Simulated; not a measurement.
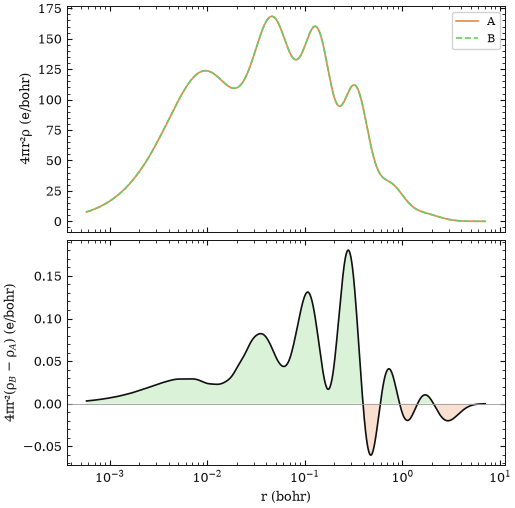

Fr⁺ (Z = 87, 86 electrons) in [Rn] was computed by two methods: Slater X-alpha with alpha = 0.806; Slater X-alpha with alpha = 0.831. Both runs are scalar-relativistic and spherical. Computed with the in-house radial solver.

The plot shows both radial densities and the radial density of run B less that of run A; on the logarithmic r axis, areas aren't charges.

A is Slater X-alpha with alpha = 0.806 and B is Slater X-alpha with alpha = 0.831.

Where does the charge move between the methods?

Answer. B holds 0.048 electrons more than A where the difference is positive (most at r = 0.28 bohr) and as many fewer where it is negative (most at r = 0.47 bohr), out of 86 electrons.

Two timed runs behind this needed 0.15 s of wall time each, on one thread (processor not recorded).
